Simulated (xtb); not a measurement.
## Energy and gradient calculation of C₂H₅BrSi₂

- system: C₂H₅BrSi₂, SMILES C#C[SiH]([SiH3])Br
- method: GFN2-xTB (xtb 6.7.1)

The geometry comes from this level: GFN2-xTB.

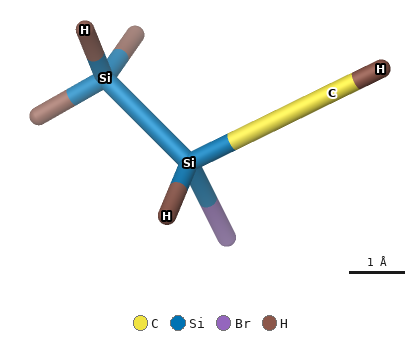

Fig. 1: The input geometry (stick view, seen at a tilt). Bond lengths as drawn: Br–Si 2.26 Å, C–C 1.20 Å, C–H 1.05 Å, C–Si 1.85 Å, H–Si 1.46 to 1.47 Å and Si–Si 2.31 Å.

Key numbers:

- outcome: converged
- electrons treated: 28
- total energy: −14.329250 hartree
- dispersion energy: −0.008151 hartree
- basis functions: 43
- largest force: 0.025 eV/Å
- HOMO: −10.57 eV
- LUMO: −6.54 eV
- dipole moment: 5.56 D
- hardware: 1 thread of Intel Xeon (Granite Rapids), 16 GiB of memory available, shared host
- peak memory: 0.07 GiB

Input file (in.coord):
```
$coord angs
    -1.5257200     1.9948300     1.2043100  C
    -0.8343600     1.3782100     0.4373900  C
     0.1995200     0.4033200    -0.7447500  Si
     0.9494700    -1.6079100     0.1177000  Si
    -1.1896200     0.0472100    -2.4921700  Br
    -2.1331500     2.5363700     1.8718600  H
     1.1628400     1.3445500    -1.3213700  H
     1.7438400    -2.3235300    -0.8810000  H
    -0.1666000    -2.4572600     0.5316300  H
     1.7937800    -1.3157900     1.2764100  H
$end
```

Launched with:
```bash
xtb in.coord --grad --gfn 2 | tee run.log
```

Output:
```
* xtb version 6.7.1
   ID    Z sym.   atoms
    1    6 C      1, 2
    2   14 Si     3, 4
    3   35 Br     5
    4    1 H      6-10

           -------------------------------------------------
          |                Calculation Setup                |
           -------------------------------------------------

          program call               : xtb in.coord --grad --gfn 2
          coordinate file            : in.coord
          omp threads                :                     1

           -------------------------------------------------
          |                 G F N 2 - x T B                 |
           -------------------------------------------------

      * Hamiltonian:
        H0-scaling (s, p, d)           1.850000    2.230000    2.230000
        zeta-weighting                 0.500000
      * Dispersion:
        s8                             2.700000
        a1                             0.520000
        a2                             5.000000
        s9                             5.000000
      * Repulsion:
        kExp                           1.500000    1.000000
        rExp                           1.000000
      * Coulomb:
        alpha                          2.000000
        third order                    shell-resolved
        anisotropic                    true
        a3                             3.000000
        a5                             4.000000
        cn-shift                       1.200000
        cn-exp                         4.000000
        max-rad                        5.000000

          ...................................................
          :                      SETUP                      :
          :.................................................:
          :  # basis functions                  43          :
          :  # atomic orbitals                  40          :
          :  # shells                           18          :
          :  # electrons                        28          :
          :  max. iterations                   250          :
          :  Hamiltonian                  GFN2-xTB          :
          :  restarted?                      false          :
          :  GBSA solvation                  false          :
          :  PC potential                    false          :
          :  electronic temp.          300.0000000     K    :
          :  accuracy                    1.0000000          :
          :  -> integral cutoff          0.2500000E+02      :
          :  -> integral neglect         0.1000000E-07      :
          :  -> SCF convergence          0.1000000E-05 Eh   :
          :  -> wf. convergence          0.1000000E-03 e    :
          :  Broyden damping             0.4000000          :
          :  net charge                          0          :
          :  unpaired electrons                  0          :
          ...................................................

 iter      E             dE          RMSdq      gap      omega  full diag
   1    -14.4292235 -0.144292E+02  0.815E+00    4.29       0.0  T
   2    -14.5144307 -0.852072E-01  0.396E+00    3.87       1.0  T
   3    -14.5136872  0.743556E-03  0.249E+00    4.07       1.0  T
   4    -14.5157096 -0.202241E-02  0.141E+00    3.92       1.0  T
   5    -14.5253983 -0.968877E-02  0.749E-01    3.97       1.0  T
   6    -14.5262328 -0.834503E-03  0.567E-01    4.02       1.0  T
   7    -14.5272855 -0.105264E-02  0.393E-01    4.02       1.0  T
   8    -14.5274524 -0.166873E-03  0.369E-01    4.02       1.0  T
   9    -14.5276855 -0.233163E-03  0.167E-01    4.03       1.0  T
  10    -14.5277472 -0.616508E-04  0.882E-02    4.03       1.0  T
  11    -14.5277559 -0.869069E-05  0.230E-02    4.03       1.4  T
  12    -14.5277565 -0.595891E-06  0.731E-03    4.03       4.3  T
  13    -14.5277565 -0.360479E-07  0.418E-03    4.03       7.6  T
  14    -14.5277565 -0.353200E-07  0.163E-03    4.03      19.4  T
  15    -14.5277565 -0.151119E-08  0.818E-04    4.03      38.7  T
  16    -14.5277565 -0.952108E-09  0.239E-04    4.03     132.6  T

   *** convergence criteria satisfied after 16 iterations ***

         #    Occupation            Energy/Eh            Energy/eV
      -------------------------------------------------------------
         1        2.0000           -0.8391998             -22.8358
       ...           ...                  ...                  ...
         8        2.0000           -0.4482546             -12.1976
         9        2.0000           -0.4452756             -12.1166
        10        2.0000           -0.4409110             -11.9978
        11        2.0000           -0.4316539             -11.7459
        12        2.0000           -0.4150951             -11.2953
        13        2.0000           -0.4082677             -11.1095
        14        2.0000           -0.3885444             -10.5728 (HOMO)
        15                         -0.2403882              -6.5413 (LUMO)
        16                         -0.2350964              -6.3973
        17                         -0.2203172              -5.9951
        18                         -0.2044471              -5.5633
        19                         -0.1886154              -5.1325
       ...                                ...                  ...
        40                          1.3552313              36.8777
      -------------------------------------------------------------
                  HL-Gap            0.1481561 Eh            4.0315 eV
             Fermi-level           -0.3144663 Eh           -8.5571 eV

 SCC (total)                   0 d,  0 h,  0 min,  0.007 sec
 SCC setup                      ...        0 min,  0.000 sec (  0.856%)
 Dispersion                     ...        0 min,  0.000 sec (  0.503%)
 classical contributions        ...        0 min,  0.000 sec (  0.151%)
 integral evaluation            ...        0 min,  0.001 sec ( 16.336%)
 iterations                     ...        0 min,  0.004 sec ( 54.250%)
 molecular gradient             ...        0 min,  0.002 sec ( 27.162%)
 printout                       ...        0 min,  0.000 sec (  0.640%)

         :::::::::::::::::::::::::::::::::::::::::::::::::::::
         ::                     SUMMARY                     ::
         :::::::::::::::::::::::::::::::::::::::::::::::::::::
         :: total energy             -14.329250488301 Eh    ::
         :: gradient norm              0.000847212221 Eh/a0 ::
         :: HOMO-LUMO gap              4.031533624822 eV    ::
         ::.................................................::
         :: SCC energy               -14.527739501465 Eh    ::
         :: -> isotropic ES            0.029781057629 Eh    ::
         :: -> anisotropic ES         -0.003460700600 Eh    ::
         :: -> anisotropic XC          0.002529379273 Eh    ::
         :: -> dispersion             -0.008150667135 Eh    ::
         :: repulsion energy           0.198489013164 Eh    ::
         :: add. restraining           0.000000000000 Eh    ::
         :: total charge              -0.000000000000 e     ::
         :::::::::::::::::::::::::::::::::::::::::::::::::::::

           -------------------------------------------------
          |                Property Printout                |
           -------------------------------------------------

    * Orbital Energies and Occupations

         #    Occupation            Energy/Eh            Energy/eV
      -------------------------------------------------------------
         1        2.0000           -0.8391998             -22.8358
         2        2.0000           -0.7650771             -20.8188
         3        2.0000           -0.6633863             -18.0517
         4        2.0000           -0.6144096             -16.7189
         5        2.0000           -0.5263242             -14.3220
         6        2.0000           -0.4579016             -12.4601
         7        2.0000           -0.4519991             -12.2995
         8        2.0000           -0.4482546             -12.1976
         9        2.0000           -0.4452756             -12.1166
        10        2.0000           -0.4409110             -11.9978
        11        2.0000           -0.4316539             -11.7459
        12        2.0000           -0.4150951             -11.2953
        13        2.0000           -0.4082677             -11.1095
        14        2.0000           -0.3885444             -10.5728 (HOMO)
        15                         -0.2403882              -6.5413 (LUMO)
        16                         -0.2350964              -6.3973
        17                         -0.2203172              -5.9951
        18                         -0.2044471              -5.5633
        19                         -0.1886154              -5.1325
        20                         -0.1750127              -4.7623
        21                         -0.1545019              -4.2042
        22                         -0.1152652              -3.1365
        23                         -0.0943074              -2.5662
        24                         -0.0836535              -2.2763
        25                         -0.0366212              -0.9965
       ...                                ...                  ...
        40                          1.3552313              36.8777
      -------------------------------------------------------------
                  HL-Gap            0.1481561 Eh            4.0315 eV
             Fermi-level           -0.3144663 Eh           -8.5571 eV

     #   Z          covCN         q      C6AA      α(0)
     1   6 C        1.910    -0.068    32.954     9.271
     2   6 C        1.863    -0.126    34.667     9.510
     3  14 Si       3.568     0.441   100.128    19.252
     4  14 Si       3.699     0.389    99.946    19.147
     5  35 Br       0.827    -0.283   192.724    22.383
     6   1 H        0.928     0.080     1.980     2.200
     7   1 H        0.918    -0.090     5.219     3.573
     8   1 H        0.918    -0.109     5.907     3.801
     9   1 H        0.919    -0.101     5.613     3.705
    10   1 H        0.918    -0.132     6.848     4.093

 Mol. C6AA /au·bohr⁶  :       3177.936945
 Mol. C8AA /au·bohr⁸  :     143612.827793
 Mol. α(0) /au        :         96.935474

Wiberg/Mayer (AO) data.
largest (>0.10) Wiberg bond orders for each atom

 ---------------------------------------------------------------------------
     #   Z sym  total        # sym  WBO       # sym  WBO       # sym  WBO
 ---------------------------------------------------------------------------
     1   6 C    3.972 --     2 C    2.903     6 H    0.966
     2   6 C    3.949 --     1 C    2.903     3 Si   0.944
     3  14 Si   3.802 --     5 Br   1.025     2 C    0.944     7 H    0.871
                             4 Si   0.802
     4  14 Si   3.630 --     8 H    0.902    10 H    0.901     9 H    0.901
                             3 Si   0.802
     5  35 Br   1.139 --     3 Si   1.025
     6   1 H    0.992 --     1 C    0.966
     7   1 H    0.992 --     3 Si   0.871
     8   1 H    0.987 --     4 Si   0.902
     9   1 H    0.990 --     4 Si   0.901
    10   1 H    0.982 --     4 Si   0.901
 ---------------------------------------------------------------------------

Topologies differ in total number of bonds
Writing topology from bond orders to xtbtopo.mol

molecular dipole:
                 x           y           z       tot (Debye)
 q only:        0.600      -0.021       0.809
   full:        1.290       0.013       1.764       5.555
molecular quadrupole (traceless):
                xx          xy          yy          xz          yz          zz
 q only:        1.349      -0.264       2.877      -5.346       1.379      -4.226
  q+dip:        2.514      -2.952       8.073     -15.167       2.217     -10.586
   full:        2.667      -2.080       7.739     -12.855       1.164     -10.406

           -------------------------------------------------
          | TOTAL ENERGY              -14.329250488301 Eh   |
          | GRADIENT NORM               0.000847212221 Eh/α |
          | HOMO-LUMO GAP               4.031533624822 eV   |
           -------------------------------------------------

------------------------------------------------------------------------
------------------------------------------------------------------------
 total:
 *  cpu-time:     0 d,  0 h,  0 min,  0.012 sec
 * ratio c/w:     1.000 speedup
 SCF:
 *  cpu-time:     0 d,  0 h,  0 min,  0.007 sec
 * ratio c/w:     1.000 speedup
```

Standard error:
```
normal termination of xtb
```

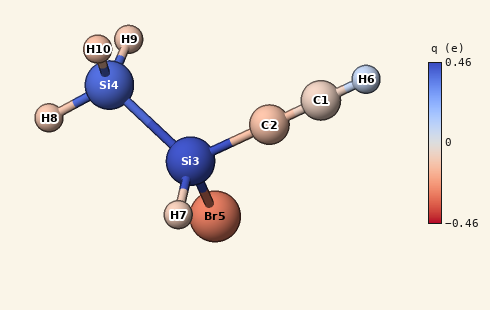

Fig. 2: Mulliken charges, as the colour of each atom (ball-and-stick view, seen at a tilt; atoms are numbered from 1 in the order of the input). By element: C −0.13 to −0.07, Si +0.39 to +0.44, Br −0.28 and H −0.13 to +0.08 e.
